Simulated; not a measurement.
# Pt_C in C: formation energy and charge states

Pt on a C site (Pt_C) in C (Fd3̄m), in a supercell of 128 atoms. The total energies were computed with PBEsol. Formation energies are given with chemical potentials of the pure elements. Each straight piece belongs to one charge state, whose charge is the slope; dots mark the transition levels.

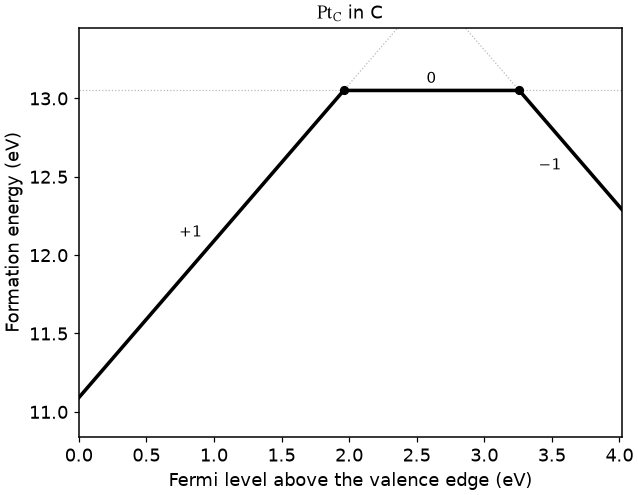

As the Fermi level rises through the gap, the lowest state goes +1 → 0 → −1. The transition levels are ε(+1/0) = 1.96 eV and ε(0/−1) = 3.26 eV above the valence edge.

Charge states from +1 to −1 were run. Charged states carry corrections for the periodic images and the potential's zero, of up to 0.78 eV. PBEsol gives a gap of 4.02 eV, probably less than the measured one, and it can misplace deep levels by an eV or more. The chemical potential of Pt is that of the pure element; where a compound with the host's elements holds it more firmly, the true limit is lower, which raises all these energies alike and leaves the levels alone.

Wall times in the study that this comes from, which may hold more runs than are used here, all on 4 threads of Arm Neoverse V1, shared host:

| run | level | formula | atoms | charge | k-mesh | cutoff | runs | wall time |
| --- | --- | --- | --- | --- | --- | --- | --- | --- |
| relaxation of atoms | PBEsol, spin-polarised | PtC127 | 128 | -1 | 1×1×1 | 420 eV | 1 | 10 min |
| relaxation of atoms | PBEsol | PtC127 | 128 | 0 | 1×1×1 | 420 eV | 1 | 3.7 min |
| relaxation of atoms | PBEsol, spin-polarised | PtC127 | 128 | +1 | 1×1×1 | 420 eV | 1 | 6.9 min |
| relaxation of atoms | PBEsol, spin-polarised | PtC127 | 128 | 0 | 1×1×1 | 420 eV | 1 | 19 min |
| relaxation of atoms and bands | PBEsol | C | 2 | 0 | 4×4×4 | 420 eV | 1 | 0.68 s |
| SCF and fields at the nuclei, from a saved state | PBEsol, spin-polarised | PtC127 | 128 | -1 | 2×2×2 | 420 eV | 1 | 6.8 min |
| SCF, from a saved state | PBEsol | PtC127 | 128 | 0 | 2×2×2 | 420 eV | 3 | 1.9 to 2.6 min each |
| SCF and fields at the nuclei, from a saved state | PBEsol, spin-polarised | PtC127 | 128 | +1 | 2×2×2 | 420 eV | 1 | 5.7 min |
| SCF and fields at the nuclei, from a saved state | PBEsol, spin-polarised | PtC127 | 128 | 0 | 2×2×2 | 420 eV | 1 | 6 min |
| SCF and bands | PBEsol | C | 2 | 0 | 8×8×8 | 420 eV | 1 | 0.66 s |
| place-levels (post-processing) | PBEsol | PtC127 | 128 | 0 | – | – | 1 | 0.65 s |

Each time is that of one step. Some steps read the files of earlier runs, which need not all be listed here.
